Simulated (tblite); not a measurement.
## Run report: C3H9ClOSi, dissociation calculation

System: C3H9ClOSi, SMILES CC[SiH](Cl)OC.
Method: IPEA1-xTB, U-SCC (tblite 0.8.0).

The geometry comes from this level: PBE0-D4/def2-TZVP.

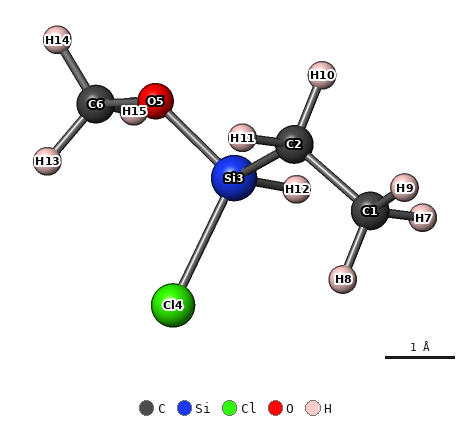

Fig. 1: The structure as given in the input (ball-and-stick view, seen at a tilt; atoms are numbered from 1 in the order of the input).

Input file (calc.py):
```python
# IPEA1-xTB bond snapping energies
import json
import numpy as np
from tblite.interface import Calculator
from rdkit import Chem

mol = Chem.MolFromMolFile("molecule.sdf", removeHs=False, sanitize=False)
symbols = [a.GetSymbol() for a in mol.GetAtoms()]
numbers = np.array([a.GetAtomicNum() for a in mol.GetAtoms()])
positions = mol.GetConformer().GetPositions() / 0.52917721

def run(atoms, charge, uhf):
    xtb = Calculator("IPEA1-xTB", numbers[atoms], positions[atoms], charge=charge, uhf=uhf)
    xtb.set("verbosity", 0)
    xtb.add("spin-polarization", 1.0)
    return xtb.singlepoint()

sp = run(list(range(len(numbers))), 0, 0)
a, b = [0, 1, 2, 3, 4, 6, 7, 8, 9, 10, 11], [5, 12, 13, 14]  # atoms on either side of the bond
channels = [[0, 1, 0, 1], [1, 0, -1, 0], [-1, 0, 1, 0]]  # charge and unpaired electrons of a, then of b
print(f"whole molecule: E = {sp.get('energy'):.8f} Eh")
print("fragment a:", " ".join(symbols[i] for i in a), "  fragment b:", " ".join(symbols[i] for i in b))
de = []
for qa, na, qb, nb in channels:
    ea, eb = run(a, qa, na).get("energy"), run(b, qb, nb).get("energy")
    de.append(float(ea + eb - sp.get("energy")))
    print(f"a({qa:+d}, {na}) + b({qb:+d}, {nb}): E(a) = {ea:.6f}, E(b) = {eb:.6f} Eh, snapping energy {de[-1] * 2625.4996:.3f} kJ/mol")
out = {k: np.asarray(sp.get(k)).tolist() for k in ("energy", "gradient", "charges", "dipole", "orbital-energies", "orbital-occupations")}
out.update(symbols=symbols, positions=(positions * 0.529177210903).tolist(), snap=de)
json.dump(out, open("results.json", "w"))
```

File molecule.sdf:
```

     RDKit          3D

 15 14  0  0  0  0  0  0  0  0999 V2000
   -1.7688   -0.6652    1.7591 C   0  0  0  0  0  0  0  0  0  0  0  0
   -1.1876    0.3315    0.7601 C   0  0  0  0  0  0  0  0  0  0  0  0
    0.3566   -0.2582   -0.0755 Si  0  0  1  0  0  4  0  0  0  0  0  0
   -0.0334   -1.9983   -1.1237 Cl  0  0  0  0  0  0  0  0  0  0  0  0
    0.8577    0.9025   -1.1047 O   0  0  0  0  0  0  0  0  0  0  0  0
    2.0041    0.8052   -1.9210 C   0  0  0  0  0  0  0  0  0  0  0  0
   -1.0531   -0.9060    2.5496 H   0  0  0  0  0  0  0  0  0  0  0  0
   -2.0436   -1.6021    1.2698 H   0  0  0  0  0  0  0  0  0  0  0  0
   -2.6649   -0.2663    2.2395 H   0  0  0  0  0  0  0  0  0  0  0  0
   -0.9419    1.2793    1.2528 H   0  0  0  0  0  0  0  0  0  0  0  0
   -1.9162    0.5723   -0.0209 H   0  0  0  0  0  0  0  0  0  0  0  0
    1.4427   -0.6172    0.8731 H   0  0  0  0  0  0  0  0  0  0  0  0
    1.8696    0.0441   -2.6955 H   0  0  0  0  0  0  0  0  0  0  0  0
    2.1623    1.7722   -2.4004 H   0  0  0  0  0  0  0  0  0  0  0  0
    2.8946    0.5556   -1.3333 H   0  0  0  0  0  0  0  0  0  0  0  0
  2  1  1  0
  3  2  1  0
  4  3  1  0
  5  3  1  0
  6  5  1  0
  7  1  1  0
  8  1  1  0
  9  1  1  0
 10  2  1  0
 11  2  1  0
  3 12  1  1
 13  6  1  0
 14  6  1  0
 15  6  1  0
M  END
$$$$
```

Machine: 1 thread of Intel Xeon @ 2.50GHz (Skylake/Cascade Lake), 189 GiB of memory available, shared host.

Command:
```bash
python calc.py
```

Output:
```
whole molecule: E = -23.50797906 Eh
fragment a: C C Si Cl O H H H H H H   fragment b: C H H H
a(+0, 1) + b(+0, 1): E(a) = -19.275463, E(b) = -3.968293 Eh, snapping energy 693.716 kJ/mol
a(+1, 0) + b(-1, 0): E(a) = -18.744761, E(b) = -4.153227 Eh, snapping energy 1601.532 kJ/mol
a(-1, 0) + b(+1, 0): E(a) = -19.628064, E(b) = -3.413643 Eh, snapping energy 1224.197 kJ/mol
```

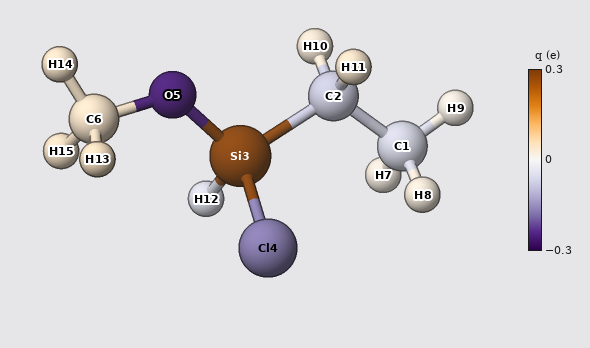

Fig. 2: Mulliken charges, as the colour of each atom (ball-and-stick view, seen at a tilt; atoms are numbered from 1 in the order of the input). By element: C −0.07 to +0.04, Si +0.28, Cl −0.16, O −0.25 and H −0.04 to +0.04 e.

Summary:

```json
{"quantity": "outcome", "value": "converged"}
{"quantity": "total energy", "value": "−23.507979 hartree"}
{"quantity": "basis functions", "value": "56"}
{"quantity": "largest force", "value": "2.201 eV/Å"}
{"quantity": "HOMO", "value": "−11.71 eV"}
{"quantity": "LUMO", "value": "−6.17 eV"}
{"quantity": "dipole moment", "value": "2.48 D"}
{"quantity": "wall time", "value": "1.6 s"}
{"quantity": "peak memory", "value": "0.069 GiB"}
```
